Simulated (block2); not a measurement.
# C2H2S (ethynethiol) at DMRG/ANO-RCC-MB

What is the vertical ionisation energy of C2H2S (ethynethiol) at DMRG/ANO-RCC-MB? 

Program for the calculation: block2 0.5.4.

3 further runs of the same task are left out: 3 set aside as unsound or not needed. Runs told in other sessions of the task aren't counted.

## 1. Starting point

C2H2S has 5 atoms, charge 0, and is taken as a singlet. SMILES: `C#CS`. The shape is that of a PBE0-D4/def2-TZVP optimisation.

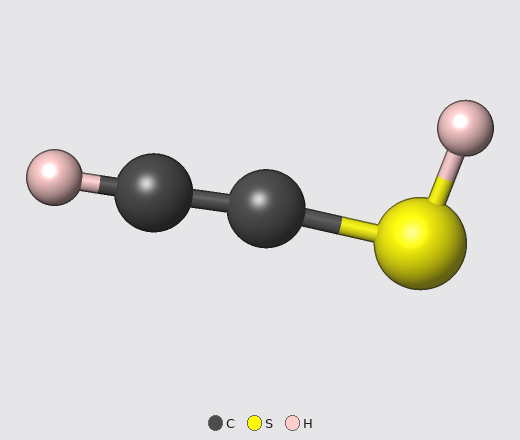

The structure, seen from a chosen angle (carbon dark grey, sulfur yellow, hydrogen pink).

## 2. A single-point energy at DMRG/ANO-RCC-MB

integrals.py

```python
from pyscf import ao2mo, cc, dft, gto, mcscf, mp, scf
from pyscf.tools import fcidump

mol = gto.M(atom="""
C     -2.26162423    -0.64628633     0.00359048
C      0.00132281    -0.42273173     0.04932185
S      3.17266119    -0.37340988     0.15760316
H     -4.26473392    -0.81900730    -0.04119603
H      3.44667148     2.12235141    -0.24755412
""", basis="ano-rcc-mb", unit="bohr", verbose=3)
print("basis functions          = %d" % (mol.nao))
mf = scf.RHF(mol)
mf.conv_tol = 1e-10
mf.max_cycle = 200
mf.kernel()
if not mf.converged:
    mf = mf.newton().run(mf.mo_coeff, mf.mo_occ)
print(f"SCF energy               = {mf.e_tot:.10f}")
# MP2, CCSD and CCSD(T) with the same frozen core
ref = mf
pt = mp.MP2(ref, frozen=7).run()
mycc = cc.CCSD(ref, frozen=7)
mycc.max_cycle = 150
mycc.kernel()
print("E(MP2)                   = %.10f" % (pt.e_tot))
if mycc.converged:
    print(f"CCSD total energy        = {mycc.e_tot:.10f}")
    print("CCSD(T) total energy     = %.10f" % (mycc.e_tot + mycc.ccsd_t()))
    print(f"T1                       = {mycc.get_t1_diagnostic():.4f}")
# a few density functionals on the same geometry and basis
ks = dft.RKS(mol, xc="wb97x").set(conv_tol=1e-9, verbose=3).run()
if ks.converged:
    print(f"E(wB97X)                 = {ks.e_tot:.8f}")
ks = dft.RKS(mol, xc="pbe").set(conv_tol=1e-9, verbose=3).run()
if ks.converged:
    print("E(PBE)                   = %.8f" % (ks.e_tot))
ks = dft.RKS(mol, xc="camb3lyp").set(conv_tol=1e-9, verbose=3).run()
if ks.converged:
    print("E(CAM-B3LYP)             = %.8f" % (ks.e_tot))
ks = dft.RKS(mol, xc="r2scan").set(conv_tol=1e-9, verbose=3).run()
if ks.converged:
    print(f"E(r2SCAN)                = {ks.e_tot:.8f}")
ks = dft.RKS(mol, xc="tpss").set(conv_tol=1e-9, verbose=3).run()
if ks.converged:
    print("E(TPSS)                  = %.8f" % (ks.e_tot))
# CCSD natural orbitals
occ_no, mo = mcscf.addons.make_natural_orbitals(cc.CCSD(mf, frozen=7).run())
mf.mo_coeff = mo
# FCIDUMP for the DMRG program
cas = mcscf.CASCI(mf, 14, 16)
h1, ecore = cas.get_h1eff()
fcidump.from_integrals("FCIDUMP", h1, cas.get_h2eff(), 14, 16, nuc=ecore, ms=0)
```

block.conf

```
sym c1
orbitals FCIDUMP
nelec 16
spin 0
irrep 1
occ 2 2 2 2 2 2 2 2 0 0 0 0 0 0
cbias 0.3
schedule
0 25 1E-09 1E-03
3 50 1E-09 1E-04
7 75 1E-09 1E-04
10 100 1E-09 1E-05
12 100 1E-10 0.0
end
maxiter 18
sweep_tol 1E-06
fiedler
mem 1g
num_thrds 1
prefix ./tmp
outputlevel 1
onepdm
```

On the command line:

```
$ python integrals.py && block2main block.conf
```

Output:

```text
$ python integrals.py
basis functions          = 21
converged SCF energy = -473.90097528248
SCF energy               = -473.9009752825
E(RMP2) = -474.053283627072  E_corr = -0.152308344591144
E(SCS-RMP2) = -474.055958222826  E_corr = -0.154982940345753
E(CCSD) = -474.0742864043985  E_corr = -0.1733111219181124
E(MP2)                   = -474.0532836271
CCSD total energy        = -474.0742864044
CCSD(T) correction = -0.00141536401536117
CCSD(T) total energy     = -474.0757017684
T1                       = 0.0059
converged SCF energy = -475.066573723639
E(wB97X)                 = -475.06657372
converged SCF energy = -474.822763912067
E(PBE)                   = -474.82276391
converged SCF energy = -475.053861361789
E(CAM-B3LYP)             = -475.05386136
converged SCF energy = -475.01398335165
E(r2SCAN)                = -475.01398335
converged SCF energy = -475.1291060088
E(TPSS)                  = -475.12910601
E(CCSD) = -474.0742864043985  E_corr = -0.1733111219181124

$ block2main block.conf

[... 34 lines left out ...]
integral sym error =            0
[... 60 lines left out ...]
Final canonical form =  LLLLLLLLLLLLLC 12
DMRG Energy = -474.076581017897638
npdm string = ['(C+D)0']

Build NPDM MPO | Nsites =    14 | Nmaxops =  2 | SymbolFree = T | Cutoff = 0.00e+00
 Site =     0 /    14 .. L =        4 R =        1 M =            0 Tmid = 0.000 T = 0.000
 Site =     1 /    14 .. L =        4 R =       27 M =           27 Tmid = 0.000 T = 0.000
 Site =     2 /    14 .. L =        4 R =       25 M =           25 Tmid = 0.000 T = 0.000
 Site =     3 /    14 .. L =        4 R =       23 M =           23 Tmid = 0.000 T = 0.000
 Site =     4 /    14 .. L =        4 R =       21 M =           21 Tmid = 0.000 T = 0.000
 Site =     5 /    14 .. L =        4 R =       19 M =           19 Tmid = 0.000 T = 0.000
 Site =     6 /    14 .. L =        4 R =       17 M =           17 Tmid = 0.000 T = 0.000
 Site =     7 /    14 .. L =        4 R =       15 M =           15 Tmid = 0.000 T = 0.000
 Site =     8 /    14 .. L =        4 R =       13 M =           13 Tmid = 0.000 T = 0.000
 Site =     9 /    14 .. L =        4 R =       11 M =           11 Tmid = 0.000 T = 0.000
 Site =    10 /    14 .. L =        4 R =        9 M =            9 Tmid = 0.000 T = 0.000
 Site =    11 /    14 .. L =        4 R =        7 M =            7 Tmid = 0.000 T = 0.000
 Site =    12 /    14 .. L =        4 R =        5 M =            5 Tmid = 0.000 T = 0.000
 Site =    13 /    14 .. L =        1 R =        4 M =            4 Tmid = 0.000 T = 0.000
Ttotal =      0.000

Expectation | Direction = backward | BRA bond dimension =  100 | KET bond dimension =  100
Time elapsed =      0.089
NPDM Sorting | Nsites =    14 | Nmaxops =  2 | DotSite = 2 | SymbolFree = T | Compressed = T | LowMem = F | Mem = 1.53 KB
Ttotal =      0.000

DMRG OCC =   1.997 1.995 1.983 1.980 1.976 1.970 1.929 1.925 0.077 0.075 0.033 0.028 0.022 0.010
```

Run time: 40 s. Hardware: 1 thread of Arm Neoverse V2, shared host; peak memory 0.21 GiB.

## 3. The doublet cation: a single-point energy at DMRG/ANO-RCC-MB

prepare.py

```python
from pyscf import ao2mo, cc, dft, gto, mcscf, mp, scf
from pyscf.tools import fcidump

mol = gto.M(atom="mol.xyz", basis="ano-rcc-mb", charge=1, spin=1, verbose=4)
print("basis functions: %d" % (mol.nao))
mf = scf.ROHF(mol)
mf.conv_tol = 1e-10
mf.max_cycle = 200
mf.kernel()
if not mf.converged:
    mf = mf.newton().run(mf.mo_coeff, mf.mo_occ)
print("SCF energy: %.10f" % (mf.e_tot))
# MP2, CCSD and CCSD(T) with the same frozen core
ref = scf.UHF(mol).run(mf.make_rdm1(), conv_tol=1e-10)
pt = mp.MP2(ref, frozen=7).run()
mycc = cc.CCSD(ref, frozen=7)
mycc.max_cycle = 150
mycc.kernel()
print("E(MP2): %.10f" % (pt.e_tot))
if mycc.converged:
    print("CCSD total energy: %.10f" % (mycc.e_tot))
    print("CCSD(T) total energy: %.10f" % (mycc.e_tot + mycc.ccsd_t()))
# a few density functionals on the same geometry and basis
ks = dft.UKS(mol, xc="wb97x").set(conv_tol=1e-9, verbose=3).run(mf.make_rdm1())
if ks.converged:
    print(f"E(wB97X): {ks.e_tot:.8f}")
ks = dft.UKS(mol, xc="pbe").set(conv_tol=1e-9, verbose=3).run(mf.make_rdm1())
if ks.converged:
    print("E(PBE): %.8f" % (ks.e_tot))
ks = dft.UKS(mol, xc="camb3lyp").set(conv_tol=1e-9, verbose=3).run(mf.make_rdm1())
if ks.converged:
    print(f"E(CAM-B3LYP): {ks.e_tot:.8f}")
ks = dft.UKS(mol, xc="r2scan").set(conv_tol=1e-9, verbose=3).run(mf.make_rdm1())
if ks.converged:
    print(f"E(r2SCAN): {ks.e_tot:.8f}")
ks = dft.UKS(mol, xc="tpss").set(conv_tol=1e-9, verbose=3).run(mf.make_rdm1())
if ks.converged:
    print("E(TPSS): %.8f" % (ks.e_tot))
# natural orbitals of MP2 give a compact matrix product state
occ_no, mo = mcscf.addons.make_natural_orbitals(mp.MP2(mf.to_uhf(), frozen=7).run())
mf.mo_coeff = mo
# write the integrals of the correlated orbitals
cas = mcscf.CASCI(mf, 14, 15)
h1, ecore = cas.get_h1eff()
fcidump.from_integrals("FCIDUMP", h1, cas.get_h2eff(), 14, 15, nuc=ecore, ms=1)
```

dmrg.conf

```
sym c1
orbitals FCIDUMP
nelec 15
spin 1
irrep 1
occ 2 2 2 2 2 2 2 1 0 0 0 0 0 0
cbias 0.2
schedule
0 25 1E-08 1E-04
3 50 1E-08 1E-04
5 100 1E-08 1E-05
9 100 1E-09 0.0
end
maxiter 15
sweep_tol 1E-07
fiedler
mem 2g
num_thrds 1
prefix ./tmp
outputlevel 1
onepdm
```

On the command line:

```
$ python prepare.py && block2main dmrg.conf
```

Output:

```text
$ python prepare.py

[INPUT] verbose = 4
[INPUT] num. atoms = 5
[INPUT] num. electrons = 29
[INPUT] charge = 1
[INPUT] spin (= nelec alpha-beta = 2S) = 1
[INPUT] symmetry False subgroup None
[INPUT] Mole.unit = angstrom
[INPUT] Symbol           X                Y                Z      unit          X                Y                Z       unit  Magmom
[INPUT]  1 C     -1.196800000000  -0.342000000000   0.001900000000 AA   -2.261624225879  -0.646286334601   0.003590479637 Bohr   0.0
[INPUT]  2 C      0.000700000000  -0.223700000000   0.026100000000 AA    0.001322808287  -0.422731734065   0.049321851851 Bohr   0.0
[INPUT]  3 S      1.678900000000  -0.197600000000   0.083400000000 AA    3.172661190532  -0.373409882214   0.157603158789 Bohr   0.0
[INPUT]  4 H     -2.256800000000  -0.433400000000  -0.021800000000 AA   -4.264733917918  -0.819007302386  -0.041196029516 Bohr   0.0
[INPUT]  5 H      1.823900000000   1.123100000000  -0.131000000000 AA    3.446671478594   2.122351410499  -0.247554122318 Bohr   0.0

nuclear repulsion = 78.9993816132217
number of shells = 8
number of NR pGTOs = 151
number of NR cGTOs = 21
basis = ano-rcc-mb
ecp = {}
CPU time:         0.54
basis functions: 21

[... 49 lines left out ...]
converged SCF energy = -473.51176238422
SCF energy: -473.5117623842
[... 84 lines left out ...]
converged SCF energy = -473.52064728869  <S^2> = 0.90442827  2S+1 = 2.1488865
[... 22 lines left out ...]
Init t2, MP2 energy = -0.132584470511168
[... 17 lines left out ...]
UCCSD converged
[... 2 lines left out ...]
CCSD total energy: -473.6885286912
[... 1 line left out ...]
CCSD(T) total energy: -473.6907231140
[... 9 lines left out ...]
converged SCF energy = -474.643930530596  <S^2> = 0.76796158  2S+1 = 2.0178816
[... 10 lines left out ...]
converged SCF energy = -474.409134261099  <S^2> = 0.7537731  2S+1 = 2.0037695
[... 10 lines left out ...]
converged SCF energy = -474.634218793445  <S^2> = 0.76398185  2S+1 = 2.0139333
[... 10 lines left out ...]
converged SCF energy = -474.599526977582  <S^2> = 0.75942334  2S+1 = 2.0094012
[... 10 lines left out ...]
converged SCF energy = -474.714701900435  <S^2> = 0.75581781  2S+1 = 2.0058094
[... 46 lines left out ...]
integral sym error =            0
[... 54 lines left out ...]
Final canonical form =  LLLLLLLLLLLLLC 12
DMRG Energy = -473.691026719245087
npdm string = ['(C+D)0']

Build NPDM MPO | Nsites =    14 | Nmaxops =  2 | SymbolFree = T | Cutoff = 0.00e+00
 Site =     0 /    14 .. L =        4 R =        1 M =            0 Tmid = 0.000 T = 0.000
 Site =     1 /    14 .. L =        4 R =       27 M =           27 Tmid = 0.000 T = 0.000
 Site =     2 /    14 .. L =        4 R =       25 M =           25 Tmid = 0.000 T = 0.000
 Site =     3 /    14 .. L =        4 R =       23 M =           23 Tmid = 0.000 T = 0.000
 Site =     4 /    14 .. L =        4 R =       21 M =           21 Tmid = 0.000 T = 0.000
 Site =     5 /    14 .. L =        4 R =       19 M =           19 Tmid = 0.000 T = 0.000
 Site =     6 /    14 .. L =        4 R =       17 M =           17 Tmid = 0.000 T = 0.000
 Site =     7 /    14 .. L =        4 R =       15 M =           15 Tmid = 0.000 T = 0.000
 Site =     8 /    14 .. L =        4 R =       13 M =           13 Tmid = 0.000 T = 0.000
 Site =     9 /    14 .. L =        4 R =       11 M =           11 Tmid = 0.000 T = 0.000
 Site =    10 /    14 .. L =        4 R =        9 M =            9 Tmid = 0.000 T = 0.000
 Site =    11 /    14 .. L =        4 R =        7 M =            7 Tmid = 0.000 T = 0.000
 Site =    12 /    14 .. L =        4 R =        5 M =            5 Tmid = 0.000 T = 0.000
 Site =    13 /    14 .. L =        1 R =        4 M =            4 Tmid = 0.000 T = 0.000
Ttotal =      0.000

Expectation | Direction = backward | BRA bond dimension =  100 | KET bond dimension =  100
Time elapsed =      0.100
NPDM Sorting | Nsites =    14 | Nmaxops =  2 | DotSite = 2 | SymbolFree = T | Compressed = T | LowMem = F | Mem = 1.53 KB
Ttotal =      0.000

DMRG OCC =   1.995 1.980 1.975 1.980 1.965 1.934 1.923 1.004 0.079 0.065 0.040 0.022 0.025 0.013
```

Wall time 72 s (1 thread of Arm Neoverse V2, shared host); peak memory 0.22 GiB.

## 4. Outcome

Level: DMRG/ANO-RCC-MB, 7 core orbitals frozen.

| quantity | value |
| --- | --- |
| run 1, DMRG/ANO-RCC-MB: total energy | -474.07658 Eh |
| run 1, DMRG/ANO-RCC-MB: T1 diagnostic of the CCSD step | 0.006 |
| doublet cation: total energy | -473.69103 Eh |
| vertical ionisation energy (to the doublet cation) | 10.491 eV |

**Reading.** Removing an electron at fixed nuclei costs 10.49 eV (1012 kJ/mol). In a minimal basis such a difference can be off by several eV, whatever the method. The basis (run 1, DMRG/ANO-RCC-MB) was made for a relativistic Hamiltonian, but the run is non-relativistic. The basis (doublet cation) was made for a relativistic Hamiltonian, but the run is non-relativistic.
